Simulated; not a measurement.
**Molecular dynamics of GePH7O2 (part 1 of 3)**

The run: molecular dynamics of GePH7O2. Method and program: RHF/def2-SVP.

It belongs to a series of runs on one base structure; here: dynamics from the highest image of the converged band. Figures and captions count atoms from 1; the log counts them from 0 in places.

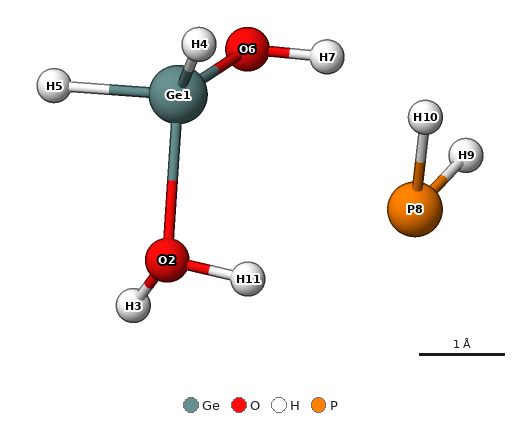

Fig. 1: The structure as given in the input (ball-and-stick view, seen at a tilt; atoms are numbered from 1 in the order of the input). Sticks mark near contacts. Bond lengths as drawn: Ge–H 1.51 to 1.53 Å, Ge–O 1.74 to 1.98 Å, H–O 0.95 to 0.99 Å and H–P 1.41 to 1.42 Å.

### Results in brief

```json
{"quantity": "outcome", "value": "finished"}
{"quantity": "mean temperature over the second half", "value": "594 K"}
{"quantity": "trajectory", "value": "200 steps, 100 fs"}
{"quantity": "ensemble", "value": "nve"}
{"quantity": "temperature in the input", "value": "300.0 K"}
{"quantity": "time step", "value": "0.5 fs"}
{"quantity": "potential energy (last step)", "value": "−69916.9999 eV"}
{"quantity": "mean-field energy (last step)", "value": "−69916.9999 eV"}
{"quantity": "largest force (length of the vector) (last step)", "value": "2.256 eV/Å"}
{"quantity": "hardware", "value": "2 threads of Arm Neoverse V1, 24 GiB of memory available, shared host"}
{"quantity": "wall time", "value": "5.7 min (CPU time 11 min)"}
{"quantity": "peak memory", "value": "0.25 GiB"}
```

### Notes

So short a trajectory is not equilibrated.

### Input file
```yaml
crystal:
  periodic: [false, false, false]
  atoms:
    - { symbol: Ge, position_ang: [-0.184336, -0.086896, -0.004246] }
    - { symbol: O, position_ang: [0.082087, -0.004375, 1.951066] }
    - { symbol: H, position_ang: [-0.639951, 0.162725, 2.549536] }
    - { symbol: H, position_ang: [1.14998, 0.095332, -0.68963] }
    - { symbol: H, position_ang: [-0.9981, 1.207951, 0.006974] }
    - { symbol: O, position_ang: [-1.359055, -1.259447, -0.512481] }
    - { symbol: H, position_ang: [-1.046684, -2.153986, -0.484576] }
    - { symbol: P, position_ang: [1.346211, -2.643661, 1.133608] }
    - { symbol: H, position_ang: [0.406079, -3.511683, 0.520558] }
    - { symbol: H, position_ang: [2.154897, -2.456951, -0.011892] }
    - { symbol: H, position_ang: [0.517573, -0.884208, 2.102782] }
basis:
  gaussian: { orbitals: def2-SVP }
hamiltonian:
  xc: hf
md:
  timestep: 0.5
  n_steps: 200
  ensemble: nve
  temperature: 300.0
  initial_velocities: maxwell_boltzmann
  seed: 6428
```

Run as:
```bash
dft run input.yaml --threads 2 --pin off --max-ram 3072MiB --backend cpu --events-out ev --progress --plain --runs-dir out
```

### What the program printed
```
Engine: dft, aarch64-unknown-linux-gnu
Functional definition: HF
  exchange = exact_x
  correlation = 0
1175 factors; integrals over basis functions are off by at most 3.5e-4 eV
mean field evaluation 1: about -69912.0585 eV, gradient 4.0e1 eV
mean field evaluation 2: about -69912.1086 eV, gradient 4.0e1 eV
mean field evaluation 4: about -69915.5701 eV, gradient 3.4e0 eV
mean field evaluation 8: about -69915.6163 eV, gradient 3.7e-4 eV
mean field -69915.61631491 eV, -2569.3515090659 hartree, gradient 1.4e-5 eV, S^2 0.000000; 0 other end points of the search recorded, 0 dependent functions left out
the calculation of the forces begins
reference -69915.61631491 eV, -2569.3515090659 hartree; 35, 35 occupied and 78, 78 virtual orbitals, 1175 factors
md step     0: t =     0.00 fs  T =   300.0 K  F+E_penalty+E_count = -69915.61631491 eV  E_kin = 0.349002 eV  conserved = -69915.26731291 eV  (33 SCF iters)
these checks for a lower state are left out or cut short: starts, cluster_reference, orbital_swaps, neighbouring_geometries, increment
1175 factors; integrals over basis functions are off by at most 3.4e-4 eV
mean field evaluation 16: about -69915.6065 eV, gradient 1.1e-3 eV
mean field -69915.60645211 eV, -2569.3511466150 hartree, gradient 1.4e-5 eV, S^2 0.000000; 0 other end points of the search recorded, 0 dependent functions left out
the calculation of the forces begins
reference -69915.60645211 eV, -2569.3511466150 hartree; 35, 35 occupied and 78, 78 virtual orbitals, 1175 factors
md step     1: t =     0.50 fs  T =   291.7 K  F+E_penalty+E_count = -69915.60645211 eV  E_kin = 0.339367 eV  conserved = -69915.26708478 eV  (34 SCF iters)
[... from here on the SCF iterations and repeated set-up lines of each step are left out, up to the last step ...]
md step     2: t =     1.00 fs  T =   270.1 K  F+E_penalty+E_count = -69915.58076170 eV  E_kin = 0.314177 eV  conserved = -69915.26658508 eV  (34 SCF iters)
md step     3: t =     1.50 fs  T =   241.5 K  F+E_penalty+E_count = -69915.54691407 eV  E_kin = 0.280894 eV  conserved = -69915.26602014 eV  (35 SCF iters)
md step     4: t =     2.00 fs  T =   213.3 K  F+E_penalty+E_count = -69915.51367912 eV  E_kin = 0.248092 eV  conserved = -69915.26558683 eV  (35 SCF iters)
md step     5: t =     2.50 fs  T =   191.2 K  F+E_penalty+E_count = -69915.48782505 eV  E_kin = 0.222416 eV  conserved = -69915.26540945 eV  (35 SCF iters)
md step     6: t =     3.00 fs  T =   177.6 K  F+E_penalty+E_count = -69915.47214570 eV  E_kin = 0.206640 eV  conserved = -69915.26550558 eV  (35 SCF iters)
md step     7: t =     3.50 fs  T =   171.4 K  F+E_penalty+E_count = -69915.46518528 eV  E_kin = 0.199403 eV  conserved = -69915.26578260 eV  (35 SCF iters)
md step     8: t =     4.00 fs  T =   169.0 K  F+E_penalty+E_count = -69915.46269747 eV  E_kin = 0.196624 eV  conserved = -69915.26607348 eV  (34 SCF iters)
md step     9: t =     4.50 fs  T =   166.8 K  F+E_penalty+E_count = -69915.46025826 eV  E_kin = 0.194051 eV  conserved = -69915.26620715 eV  (34 SCF iters)
md step    10: t =     5.00 fs  T =   163.1 K  F+E_penalty+E_count = -69915.45589212 eV  E_kin = 0.189789 eV  conserved = -69915.26610308 eV  (34 SCF iters)
md step    11: t =     5.50 fs  T =   159.4 K  F+E_penalty+E_count = -69915.45123436 eV  E_kin = 0.185385 eV  conserved = -69915.26584938 eV  (34 SCF iters)
md step    12: t =     6.00 fs  T =   158.5 K  F+E_penalty+E_count = -69915.45011806 eV  E_kin = 0.184440 eV  conserved = -69915.26567784 eV  (34 SCF iters)
md step    13: t =     6.50 fs  T =   162.7 K  F+E_penalty+E_count = -69915.45508202 eV  E_kin = 0.189289 eV  conserved = -69915.26579252 eV  (34 SCF iters)
md step    14: t =     7.00 fs  T =   170.4 K  F+E_penalty+E_count = -69915.46436732 eV  E_kin = 0.198187 eV  conserved = -69915.26618043 eV  (34 SCF iters)
md step    15: t =     7.50 fs  T =   176.7 K  F+E_penalty+E_count = -69915.47212017 eV  E_kin = 0.205509 eV  conserved = -69915.26661069 eV  (34 SCF iters)
md step    16: t =     8.00 fs  T =   176.2 K  F+E_penalty+E_count = -69915.47181949 eV  E_kin = 0.204995 eV  conserved = -69915.26682406 eV  (34 SCF iters)
md step    17: t =     8.50 fs  T =   166.3 K  F+E_penalty+E_count = -69915.46019683 eV  E_kin = 0.193486 eV  conserved = -69915.26671053 eV  (35 SCF iters)
md step    18: t =     9.00 fs  T =   148.4 K  F+E_penalty+E_count = -69915.43899634 eV  E_kin = 0.172660 eV  conserved = -69915.26633660 eV  (34 SCF iters)
md step    19: t =     9.50 fs  T =   127.4 K  F+E_penalty+E_count = -69915.41404348 eV  E_kin = 0.148177 eV  conserved = -69915.26586643 eV  (34 SCF iters)
md step    20: t =    10.00 fs  T =   109.4 K  F+E_penalty+E_count = -69915.39272240 eV  E_kin = 0.127248 eV  conserved = -69915.26547448 eV  (35 SCF iters)
md step    21: t =    10.50 fs  T =    99.6 K  F+E_penalty+E_count = -69915.38121011 eV  E_kin = 0.115918 eV  conserved = -69915.26529198 eV  (35 SCF iters)
md step    22: t =    11.00 fs  T =   100.6 K  F+E_penalty+E_count = -69915.38237103 eV  E_kin = 0.116991 eV  conserved = -69915.26537975 eV  (36 SCF iters)
md step    23: t =    11.50 fs  T =   111.0 K  F+E_penalty+E_count = -69915.39480600 eV  E_kin = 0.129097 eV  conserved = -69915.26570931 eV  (36 SCF iters)
md step    24: t =    12.00 fs  T =   126.5 K  F+E_penalty+E_count = -69915.41334650 eV  E_kin = 0.147190 eV  conserved = -69915.26615631 eV  (35 SCF iters)
md step    25: t =    12.50 fs  T =   141.4 K  F+E_penalty+E_count = -69915.43105408 eV  E_kin = 0.164528 eV  conserved = -69915.26652614 eV  (35 SCF iters)
md step    26: t =    13.00 fs  T =   150.9 K  F+E_penalty+E_count = -69915.44224241 eV  E_kin = 0.175602 eV  conserved = -69915.26664018 eV  (35 SCF iters)
md step    27: t =    13.50 fs  T =   153.6 K  F+E_penalty+E_count = -69915.44515144 eV  E_kin = 0.178690 eV  conserved = -69915.26646140 eV  (34 SCF iters)
md step    28: t =    14.00 fs  T =   151.5 K  F+E_penalty+E_count = -69915.44240188 eV  E_kin = 0.176243 eV  conserved = -69915.26615917 eV  (34 SCF iters)
md step    29: t =    14.50 fs  T =   148.2 K  F+E_penalty+E_count = -69915.43842029 eV  E_kin = 0.172430 eV  conserved = -69915.26599044 eV  (35 SCF iters)
md step    30: t =    15.00 fs  T =   145.8 K  F+E_penalty+E_count = -69915.43566118 eV  E_kin = 0.169596 eV  conserved = -69915.26606515 eV  (34 SCF iters)
md step    31: t =    15.50 fs  T =   143.3 K  F+E_penalty+E_count = -69915.43299428 eV  E_kin = 0.166746 eV  conserved = -69915.26624859 eV  (34 SCF iters)
md step    32: t =    16.00 fs  T =   138.7 K  F+E_penalty+E_count = -69915.42763978 eV  E_kin = 0.161325 eV  conserved = -69915.26631456 eV  (35 SCF iters)
md step    33: t =    16.50 fs  T =   131.0 K  F+E_penalty+E_count = -69915.41851520 eV  E_kin = 0.152362 eV  conserved = -69915.26615349 eV  (35 SCF iters)
md step    34: t =    17.00 fs  T =   122.2 K  F+E_penalty+E_count = -69915.40795609 eV  E_kin = 0.142125 eV  conserved = -69915.26583074 eV  (34 SCF iters)
md step    35: t =    17.50 fs  T =   116.3 K  F+E_penalty+E_count = -69915.40082342 eV  E_kin = 0.135318 eV  conserved = -69915.26550577 eV  (35 SCF iters)
md step    36: t =    18.00 fs  T =   117.6 K  F+E_penalty+E_count = -69915.40209344 eV  E_kin = 0.136763 eV  conserved = -69915.26533029 eV  (35 SCF iters)
md step    37: t =    18.50 fs  T =   128.1 K  F+E_penalty+E_count = -69915.41446974 eV  E_kin = 0.149078 eV  conserved = -69915.26539220 eV  (35 SCF iters)
md step    38: t =    19.00 fs  T =   147.2 K  F+E_penalty+E_count = -69915.43696005 eV  E_kin = 0.171261 eV  conserved = -69915.26569949 eV  (35 SCF iters)
md step    39: t =    19.50 fs  T =   170.7 K  F+E_penalty+E_count = -69915.46474718 eV  E_kin = 0.198569 eV  conserved = -69915.26617848 eV  (34 SCF iters)
md step    40: t =    20.00 fs  T =   192.3 K  F+E_penalty+E_count = -69915.49039468 eV  E_kin = 0.223715 eV  conserved = -69915.26667999 eV  (35 SCF iters)
md step    41: t =    20.50 fs  T =   205.7 K  F+E_penalty+E_count = -69915.50625360 eV  E_kin = 0.239247 eV  conserved = -69915.26700619 eV  (35 SCF iters)
md step    42: t =    21.00 fs  T =   206.8 K  F+E_penalty+E_count = -69915.50755563 eV  E_kin = 0.240569 eV  conserved = -69915.26698671 eV  (35 SCF iters)
md step    43: t =    21.50 fs  T =   196.3 K  F+E_penalty+E_count = -69915.49494850 eV  E_kin = 0.228350 eV  conserved = -69915.26659846 eV  (34 SCF iters)
md step    44: t =    22.00 fs  T =   179.3 K  F+E_penalty+E_count = -69915.47467263 eV  E_kin = 0.208627 eV  conserved = -69915.26604577 eV  (35 SCF iters)
md step    45: t =    22.50 fs  T =   163.0 K  F+E_penalty+E_count = -69915.45534734 eV  E_kin = 0.189683 eV  conserved = -69915.26566482 eV  (35 SCF iters)
md step    46: t =    23.00 fs  T =   152.4 K  F+E_penalty+E_count = -69915.44292648 eV  E_kin = 0.177263 eV  conserved = -69915.26566337 eV  (34 SCF iters)
md step    47: t =    23.50 fs  T =   147.6 K  F+E_penalty+E_count = -69915.43761548 eV  E_kin = 0.171669 eV  conserved = -69915.26594647 eV  (34 SCF iters)
md step    48: t =    24.00 fs  T =   145.3 K  F+E_penalty+E_count = -69915.43521895 eV  E_kin = 0.168988 eV  conserved = -69915.26623124 eV  (34 SCF iters)
md step    49: t =    24.50 fs  T =   141.9 K  F+E_penalty+E_count = -69915.43132785 eV  E_kin = 0.165025 eV  conserved = -69915.26630246 eV  (34 SCF iters)
md step    50: t =    25.00 fs  T =   136.3 K  F+E_penalty+E_count = -69915.42464683 eV  E_kin = 0.158505 eV  conserved = -69915.26614160 eV  (34 SCF iters)
md step    51: t =    25.50 fs  T =   130.3 K  F+E_penalty+E_count = -69915.41742804 eV  E_kin = 0.151552 eV  conserved = -69915.26587556 eV  (34 SCF iters)
md step    52: t =    26.00 fs  T =   127.2 K  F+E_penalty+E_count = -69915.41362912 eV  E_kin = 0.147968 eV  conserved = -69915.26566147 eV  (34 SCF iters)
md step    53: t =    26.50 fs  T =   129.7 K  F+E_penalty+E_count = -69915.41647887 eV  E_kin = 0.150869 eV  conserved = -69915.26561001 eV  (35 SCF iters)
md step    54: t =    27.00 fs  T =   138.3 K  F+E_penalty+E_count = -69915.42669017 eV  E_kin = 0.160931 eV  conserved = -69915.26575951 eV  (36 SCF iters)
md step    55: t =    27.50 fs  T =   151.1 K  F+E_penalty+E_count = -69915.44181369 eV  E_kin = 0.175737 eV  conserved = -69915.26607644 eV  (35 SCF iters)
md step    56: t =    28.00 fs  T =   163.6 K  F+E_penalty+E_count = -69915.45679573 eV  E_kin = 0.190339 eV  conserved = -69915.26645702 eV  (35 SCF iters)
md step    57: t =    28.50 fs  T =   171.0 K  F+E_penalty+E_count = -69915.46567334 eV  E_kin = 0.198932 eV  conserved = -69915.26674120 eV  (35 SCF iters)
md step    58: t =    29.00 fs  T =   169.7 K  F+E_penalty+E_count = -69915.46412429 eV  E_kin = 0.197364 eV  conserved = -69915.26676035 eV  (34 SCF iters)
md step    59: t =    29.50 fs  T =   159.5 K  F+E_penalty+E_count = -69915.45204087 eV  E_kin = 0.185603 eV  conserved = -69915.26643739 eV  (34 SCF iters)
md step    60: t =    30.00 fs  T =   145.0 K  F+E_penalty+E_count = -69915.43456342 eV  E_kin = 0.168669 eV  conserved = -69915.26589449 eV  (35 SCF iters)
md step    61: t =    30.50 fs  T =   132.9 K  F+E_penalty+E_count = -69915.42006588 eV  E_kin = 0.154626 eV  conserved = -69915.26543956 eV  (36 SCF iters)
md step    62: t =    31.00 fs  T =   129.0 K  F+E_penalty+E_count = -69915.41547840 eV  E_kin = 0.150122 eV  conserved = -69915.26535686 eV  (35 SCF iters)
md step    63: t =    31.50 fs  T =   134.4 K  F+E_penalty+E_count = -69915.42207106 eV  E_kin = 0.156403 eV  conserved = -69915.26566803 eV  (34 SCF iters)
md step    64: t =    32.00 fs  T =   145.3 K  F+E_penalty+E_count = -69915.43511265 eV  E_kin = 0.168984 eV  conserved = -69915.26612847 eV  (34 SCF iters)
md step    65: t =    32.50 fs  T =   155.6 K  F+E_penalty+E_count = -69915.44747236 eV  E_kin = 0.181019 eV  conserved = -69915.26645381 eV  (34 SCF iters)
md step    66: t =    33.00 fs  T =   161.1 K  F+E_penalty+E_count = -69915.45393917 eV  E_kin = 0.187422 eV  conserved = -69915.26651692 eV  (34 SCF iters)
md step    67: t =    33.50 fs  T =   160.7 K  F+E_penalty+E_count = -69915.45330040 eV  E_kin = 0.186934 eV  conserved = -69915.26636643 eV  (34 SCF iters)
md step    68: t =    34.00 fs  T =   156.1 K  F+E_penalty+E_count = -69915.44774508 eV  E_kin = 0.181612 eV  conserved = -69915.26613280 eV  (34 SCF iters)
md step    69: t =    34.50 fs  T =   150.4 K  F+E_penalty+E_count = -69915.44089497 eV  E_kin = 0.174955 eV  conserved = -69915.26593959 eV  (34 SCF iters)
md step    70: t =    35.00 fs  T =   146.1 K  F+E_penalty+E_count = -69915.43584003 eV  E_kin = 0.169978 eV  conserved = -69915.26586170 eV  (34 SCF iters)
md step    71: t =    35.50 fs  T =   144.4 K  F+E_penalty+E_count = -69915.43390324 eV  E_kin = 0.167986 eV  conserved = -69915.26591715 eV  (34 SCF iters)
md step    72: t =    36.00 fs  T =   144.6 K  F+E_penalty+E_count = -69915.43433031 eV  E_kin = 0.168262 eV  conserved = -69915.26606852 eV  (34 SCF iters)
md step    73: t =    36.50 fs  T =   145.0 K  F+E_penalty+E_count = -69915.43489482 eV  E_kin = 0.168666 eV  conserved = -69915.26622925 eV  (34 SCF iters)
md step    74: t =    37.00 fs  T =   143.6 K  F+E_penalty+E_count = -69915.43329481 eV  E_kin = 0.167010 eV  conserved = -69915.26628518 eV  (34 SCF iters)
md step    75: t =    37.50 fs  T =   139.9 K  F+E_penalty+E_count = -69915.42890691 eV  E_kin = 0.162748 eV  conserved = -69915.26615845 eV  (34 SCF iters)
md step    76: t =    38.00 fs  T =   135.8 K  F+E_penalty+E_count = -69915.42387806 eV  E_kin = 0.157983 eV  conserved = -69915.26589468 eV  (34 SCF iters)
md step    77: t =    38.50 fs  T =   134.6 K  F+E_penalty+E_count = -69915.42232059 eV  E_kin = 0.156642 eV  conserved = -69915.26567844 eV  (34 SCF iters)
md step    78: t =    39.00 fs  T =   139.1 K  F+E_penalty+E_count = -69915.42751019 eV  E_kin = 0.161811 eV  conserved = -69915.26569918 eV  (34 SCF iters)
md step    79: t =    39.50 fs  T =   148.8 K  F+E_penalty+E_count = -69915.43910966 eV  E_kin = 0.173143 eV  conserved = -69915.26596669 eV  (35 SCF iters)
md step    80: t =    40.00 fs  T =   160.5 K  F+E_penalty+E_count = -69915.45305100 eV  E_kin = 0.186759 eV  conserved = -69915.26629211 eV  (35 SCF iters)
md step    81: t =    40.50 fs  T =   170.1 K  F+E_penalty+E_count = -69915.46430102 eV  E_kin = 0.197829 eV  conserved = -69915.26647166 eV  (35 SCF iters)
md step    82: t =    41.00 fs  T =   174.9 K  F+E_penalty+E_count = -69915.46992041 eV  E_kin = 0.203472 eV  conserved = -69915.26644871 eV  (35 SCF iters)
md step    83: t =    41.50 fs  T =   175.1 K  F+E_penalty+E_count = -69915.47003828 eV  E_kin = 0.203736 eV  conserved = -69915.26630215 eV  (34 SCF iters)
md step    84: t =    42.00 fs  T =   172.5 K  F+E_penalty+E_count = -69915.46676953 eV  E_kin = 0.200629 eV  conserved = -69915.26614018 eV  (34 SCF iters)
```
